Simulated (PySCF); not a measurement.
## C₅H₇FOSi: geometry relaxation (part 1 of 2)

C₅H₇FOSi, computed with PBE0-D3(BJ)/def2-SVP geometry optimisation, gas phase (PySCF 2.14.0).

It belongs to a series of runs on one base structure; here: constitutional isomer.

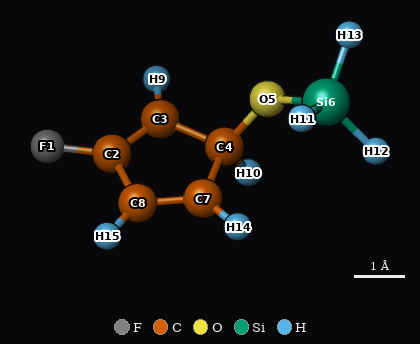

The starting structure (ball-and-stick view, seen at a tilt; atoms are numbered from 1 in the order of the input).

Input
```
{"job": {"xc": "PBE0", "basis": "def2-SVP", "d3": "d3bj", "grid": 1, "kind": "geom"}, "charge": 0, "multiplicity": 1}
F     -3.382694     0.451695     1.092242
C     -2.160388     0.324087     0.564135
C     -1.133434     1.162437     0.722434
C      0.014860     0.641225    -0.101989
O      1.211848     0.576554     0.596127
Si     2.513084    -0.373072     0.413634
C     -0.529843    -0.650979    -0.654389
C     -1.804921    -0.798922    -0.287449
H     -1.083838     2.059924     1.305306
H      0.151571     1.326889    -0.959844
H      2.188282    -1.786617     0.622401
H      3.090041    -0.231957    -0.928917
H      3.339879     0.199431     1.461906
H      0.064101    -1.300016    -1.269163
H     -2.482962    -1.592688    -0.540796
```

The first line tells a small driver script what to run in PySCF; the rest is the geometry in Å.

Launched with:
```bash
OMP_NUM_THREADS=1 python <driver script> task.json out
```

What the program printed
```
step   0  E = -658.37928898  max force = 0.023062
step   1  E = -658.38481844  max force = 0.004667
step   2  E = -658.38515318  max force = 0.002263
step   3  E = -658.38515038  max force = 0.002400
step   4  E = -658.38523590  max force = 0.000997
step   5  E = -658.38524822  max force = 0.000789
step   6  E = -658.38526723  max force = 0.000878
step   7  E = -658.38529382  max force = 0.001425
step   8  E = -658.38533981  max force = 0.001698
step   9  E = -658.38537070  max force = 0.001285
step  10  E = -658.38544941  max force = 0.001487
step  11  E = -658.38551204  max force = 0.002472
step  12  E = -658.38559854  max force = 0.003111
step  13  E = -658.38570660  max force = 0.003032
step  14  E = -658.38580561  max force = 0.001711
step  15  E = -658.38583291  max force = 0.000474
step  16  E = -658.38583539  max force = 0.000361
optimisation converged
```

Trajectory as extended XYZ (Å, eV, eV/Å), 17 frames, from step=0 to step=16
```
15
Properties=species:S:1:pos:R:3:forces:R:3 step=0 energy=-17915.41298
F    -3.3827    0.4517    1.0922    0.5516  -0.1584  -0.3049
C    -2.1604    0.3241    0.5641   -0.7066   0.4114   0.4622
C    -1.1334    1.1624    0.7224    0.3408  -0.1010  -0.1671
C     0.0149    0.6412   -0.1020   -0.4812   0.0165   0.0933
O     1.2119    0.5766    0.5961   -1.1859   0.7975   0.2438
Si    2.5131   -0.3731    0.4136    0.4127  -0.2148   0.0218
C    -0.5298   -0.6510   -0.6544    0.2826   0.2261   0.1259
C    -1.8049   -0.7989   -0.2874   -0.0577  -0.0529   0.0246
H    -1.0838    2.0599    1.3053   -0.0378   0.5385   0.3637
H     0.1516    1.3269   -0.9598   -0.1117   0.1278  -0.2396
H     2.1883   -1.7866    0.6224   -0.0186  -0.5883   0.1292
H     3.0900   -0.2320   -0.9289    0.3342   0.0308  -0.4999
H     3.3399    0.1994    1.4619    0.8007  -0.0675   0.4005
H     0.0641   -1.3000   -1.2692    0.2501  -0.5042  -0.4438
H    -2.4830   -1.5927   -0.5408   -0.3733  -0.4615  -0.2098
15
Properties=species:S:1:pos:R:3:forces:R:3 step=1 energy=-17915.56344
F    -3.2271    0.1131    0.5886   -0.0795   0.0385   0.1625
C    -1.9592   -0.0729    0.2726    0.0269  -0.0978  -0.2400
C    -0.9173    0.7268    0.5404    0.0321   0.0524   0.1209
C     0.2764    0.1444   -0.1636    0.0302   0.0286  -0.1101
O     1.4270    0.1021    0.6263    0.2239  -0.0449   0.1401
Si    2.7891   -0.8521    0.4689   -0.1448   0.0197  -0.0741
C    -0.2355   -1.1581   -0.7400    0.0215  -0.0554   0.0055
C    -1.5568   -1.2438   -0.5157   -0.0284  -0.0273   0.0328
H    -0.9036    1.6496    1.1190   -0.0041  -0.0230  -0.0637
H     0.4589    0.7999   -1.0500    0.0294  -0.0291   0.0298
H     2.4655   -2.2944    0.7000    0.0103   0.0177  -0.0368
H     3.3885   -0.6995   -0.8970   -0.0307  -0.0302   0.0137
H     3.7775   -0.4031    1.4885   -0.1072   0.0660   0.0007
H     0.3770   -1.8561   -1.3160   -0.0060   0.0337   0.0564
H    -2.2481   -2.0233   -0.8425    0.0267   0.0510  -0.0377
15
Properties=species:S:1:pos:R:3:forces:R:3 step=2 energy=-17915.57255
F    -3.2115    0.1131    0.6237   -0.0598  -0.0577   0.0020
C    -1.9529   -0.0751    0.2656   -0.0462   0.1164   0.0089
C    -0.9150    0.7310    0.5344    0.0603  -0.0883  -0.0157
C     0.2821    0.1469   -0.1621   -0.0358   0.0125  -0.0833
O     1.4271    0.1039    0.6352    0.0564   0.0106   0.1111
Si    2.7753   -0.8578    0.4633   -0.0049   0.0139  -0.0078
C    -0.2284   -1.1592   -0.7320    0.0165  -0.0303  -0.0556
C    -1.5530   -1.2444   -0.5255    0.0182   0.0506   0.1102
H    -0.9057    1.6554    1.1077   -0.0140   0.0001  -0.0118
H     0.4756    0.7956   -1.0498    0.0127  -0.0205  -0.0048
H     2.4523   -2.2998    0.6882    0.0041  -0.0044  -0.0239
H     3.3709   -0.7038   -0.9024   -0.0142  -0.0242  -0.0108
H     3.7457   -0.3936    1.4894   -0.0113   0.0136   0.0072
H     0.3919   -1.8599   -1.2933    0.0075  -0.0056  -0.0020
H    -2.2418   -2.0200   -0.8628    0.0105   0.0133  -0.0236
15
Properties=species:S:1:pos:R:3:forces:R:3 step=3 energy=-17915.57248
F    -3.2204    0.0996    0.6290    0.1044   0.0418  -0.0240
C    -1.9582   -0.0656    0.2663    0.0962  -0.0782  -0.0277
C    -0.9129    0.7327    0.5308   -0.0500   0.0788   0.0520
C     0.2872    0.1466   -0.1601   -0.0345  -0.0322  -0.0727
O     1.4284    0.1032    0.6450   -0.0706   0.0554   0.0758
Si    2.7698   -0.8614    0.4596    0.0598  -0.0027   0.0095
C    -0.2220   -1.1610   -0.7276   -0.0795   0.0871   0.0480
C    -1.5474   -1.2341   -0.5186   -0.0352  -0.1234  -0.0326
H    -0.9024    1.6595    1.0989    0.0102   0.0291   0.0214
H     0.4890    0.7897   -1.0492    0.0008   0.0075  -0.0027
H     2.4480   -2.3047    0.6735    0.0009  -0.0107  -0.0041
H     3.3562   -0.7057   -0.9094   -0.0009  -0.0087  -0.0151
H     3.7353   -0.3935    1.4873    0.0295  -0.0142   0.0029
H     0.3974   -1.8667   -1.2831   -0.0111  -0.0073  -0.0151
H    -2.2357   -2.0060   -0.8629   -0.0199  -0.0224  -0.0158
15
Properties=species:S:1:pos:R:3:forces:R:3 step=4 energy=-17915.57480
F    -3.2151    0.1090    0.6242    0.0137   0.0093  -0.0054
C    -1.9544   -0.0675    0.2650    0.0059  -0.0107   0.0225
C    -0.9122    0.7335    0.5330   -0.0162   0.0091  -0.0011
C     0.2860    0.1461   -0.1589   -0.0225   0.0025  -0.0442
O     1.4271    0.1030    0.6480   -0.0340   0.0129   0.0513
Si    2.7716   -0.8597    0.4608    0.0293  -0.0057  -0.0133
C    -0.2261   -1.1601   -0.7272    0.0091  -0.0106   0.0062
C    -1.5505   -1.2406   -0.5174    0.0035   0.0064  -0.0037
H    -0.9027    1.6608    1.1013    0.0001   0.0032   0.0014
H     0.4877    0.7899   -1.0478    0.0088  -0.0027   0.0001
H     2.4505   -2.3041    0.6719    0.0015  -0.0035   0.0013
H     3.3531   -0.7039   -0.9108   -0.0009  -0.0035  -0.0053
H     3.7441   -0.3969    1.4854    0.0051  -0.0045  -0.0028
H     0.3929   -1.8644   -1.2856   -0.0022  -0.0023  -0.0057
H    -2.2395   -2.0125   -0.8623   -0.0011  -0.0002  -0.0014
15
Properties=species:S:1:pos:R:3:forces:R:3 step=5 energy=-17915.57514
F    -3.2140    0.1151    0.6231   -0.0061  -0.0070  -0.0033
C    -1.9537   -0.0661    0.2661   -0.0126   0.0110   0.0101
C    -0.9121    0.7352    0.5334    0.0141  -0.0129  -0.0149
C     0.2857    0.1443   -0.1566    0.0120   0.0139  -0.0265
O     1.4250    0.1003    0.6538   -0.0123  -0.0066   0.0406
Si    2.7713   -0.8601    0.4592    0.0139  -0.0017  -0.0186
C    -0.2264   -1.1623   -0.7248   -0.0035   0.0106   0.0161
C    -1.5511   -1.2399   -0.5161   -0.0062  -0.0050  -0.0029
H    -0.9023    1.6637    1.1001    0.0015  -0.0029  -0.0018
H     0.4912    0.7867   -1.0456    0.0051  -0.0027  -0.0012
H     2.4534   -2.3059    0.6659    0.0004   0.0004   0.0040
H     3.3466   -0.7001   -0.9149   -0.0016   0.0001  -0.0009
H     3.7483   -0.4006    1.4811    0.0002  -0.0008  -0.0026
H     0.3918   -1.8678   -1.2828   -0.0036   0.0035  -0.0020
H    -2.2413   -2.0100   -0.8627   -0.0013   0.0000   0.0037
15
Properties=species:S:1:pos:R:3:forces:R:3 step=6 energy=-17915.57566
F    -3.2146    0.1300    0.6185   -0.0194  -0.0082   0.0061
C    -1.9543   -0.0597    0.2668   -0.0206   0.0212  -0.0133
C    -0.9101    0.7384    0.5325    0.0222   0.0028  -0.0020
C     0.2875    0.1398   -0.1505    0.0200   0.0182   0.0105
O     1.4221    0.0910    0.6693   -0.0045  -0.0451   0.0026
Si    2.7723   -0.8623    0.4541   -0.0068   0.0053  -0.0229
C    -0.2303   -1.1654   -0.7165    0.0021  -0.0168  -0.0043
C    -1.5560   -1.2374   -0.5119    0.0159   0.0123   0.0012
H    -0.8980    1.6691    1.0956    0.0002  -0.0055  -0.0011
H     0.5040    0.7786   -1.0394   -0.0033  -0.0054  -0.0015
H     2.4631   -2.3121    0.6476   -0.0019   0.0063   0.0085
H     3.3326   -0.6876   -0.9248   -0.0029   0.0064   0.0062
H     3.7579   -0.4107    1.4712   -0.0039   0.0039  -0.0013
H     0.3852   -1.8750   -1.2723   -0.0004   0.0035   0.0001
H    -2.2490   -2.0043   -0.8607    0.0033   0.0011   0.0112
15
Properties=species:S:1:pos:R:3:forces:R:3 step=7 energy=-17915.57638
F    -3.2159    0.1538    0.6103   -0.0205  -0.0053   0.0061
C    -1.9557   -0.0473    0.2651   -0.0114   0.0116  -0.0122
C    -0.9062    0.7433    0.5319    0.0184   0.0000  -0.0051
C     0.2895    0.1313   -0.1423    0.0430   0.0290   0.0336
O     1.4177    0.0734    0.6878   -0.0014  -0.0733  -0.0290
Si    2.7744   -0.8667    0.4463   -0.0180   0.0215  -0.0126
C    -0.2363   -1.1715   -0.7068   -0.0051  -0.0086   0.0027
C    -1.5632   -1.2320   -0.5062    0.0060   0.0129  -0.0069
H    -0.8887    1.6759    1.0916    0.0008  -0.0050  -0.0011
H     0.5197    0.7656   -1.0308   -0.0073  -0.0043  -0.0069
H     2.4787   -2.3217    0.6204   -0.0030   0.0062   0.0081
H     3.3186   -0.6658   -0.9355   -0.0027   0.0071   0.0070
H     3.7658   -0.4232    1.4611   -0.0024   0.0041   0.0002
H     0.3746   -1.8877   -1.2591    0.0025   0.0029   0.0058
H    -2.2607   -1.9950   -0.8545    0.0010   0.0012   0.0104
15
Properties=species:S:1:pos:R:3:forces:R:3 step=8 energy=-17915.57763
F    -3.2179    0.1888    0.5991   -0.0058   0.0041   0.0043
C    -1.9581   -0.0284    0.2621    0.0118  -0.0099  -0.0098
C    -0.8992    0.7489    0.5313   -0.0006   0.0047  -0.0024
C     0.2923    0.1180   -0.1324    0.0541   0.0317   0.0496
O     1.4128    0.0458    0.7083   -0.0049  -0.0873  -0.0517
Si    2.7789   -0.8733    0.4358   -0.0206   0.0440   0.0081
C    -0.2468   -1.1805   -0.6944   -0.0156   0.0078   0.0065
C    -1.5751   -1.2226   -0.4999   -0.0111   0.0048  -0.0109
H    -0.8722    1.6833    1.0875    0.0014   0.0004  -0.0003
H     0.5387    0.7464   -1.0207   -0.0083  -0.0044  -0.0130
H     2.5021   -2.3348    0.5821   -0.0027   0.0010   0.0020
H     3.3071   -0.6328   -0.9456   -0.0019   0.0017   0.0024
H     3.7728   -0.4397    1.4523    0.0015   0.0012   0.0013
H     0.3571   -1.9069   -1.2408    0.0055  -0.0003   0.0110
H    -2.2802   -1.9798   -0.8453   -0.0028   0.0006   0.0030
15
Properties=species:S:1:pos:R:3:forces:R:3 step=9 energy=-17915.57847
F    -3.2178    0.2054    0.5965   -0.0052   0.0017   0.0002
C    -1.9593   -0.0215    0.2603   -0.0029   0.0082   0.0010
C    -0.8958    0.7491    0.5309    0.0020   0.0082  -0.0005
C     0.2928    0.1107   -0.1308    0.0210   0.0243   0.0368
O     1.4120    0.0321    0.7094   -0.0215  -0.0661  -0.0282
Si    2.7845   -0.8741    0.4342   -0.0001   0.0348   0.0034
C    -0.2550   -1.1849   -0.6907    0.0007  -0.0165  -0.0165
C    -1.5843   -1.2188   -0.5004    0.0093   0.0197   0.0063
H    -0.8639    1.6840    1.0861   -0.0017   0.0007   0.0003
H     0.5421    0.7364   -1.0203   -0.0065  -0.0083  -0.0107
H     2.5168   -2.3387    0.5646   -0.0014  -0.0022   0.0006
H     3.3172   -0.6149   -0.9419   -0.0003  -0.0008  -0.0006
H     3.7706   -0.4435    1.4599    0.0008  -0.0026  -0.0010
H     0.3462   -1.9166   -1.2328    0.0049  -0.0035   0.0066
H    -2.2937   -1.9721   -0.8455    0.0010   0.0023   0.0024
```

Time and hardware: the PBE0-D3(BJ)/def2-SVP geometry optimisation behind this (15 atoms in its input) took 1.9 min of wall time on one thread of Arm Neoverse V2, with a peak memory of 0.66 GiB. The host was shared, so the time is rough.
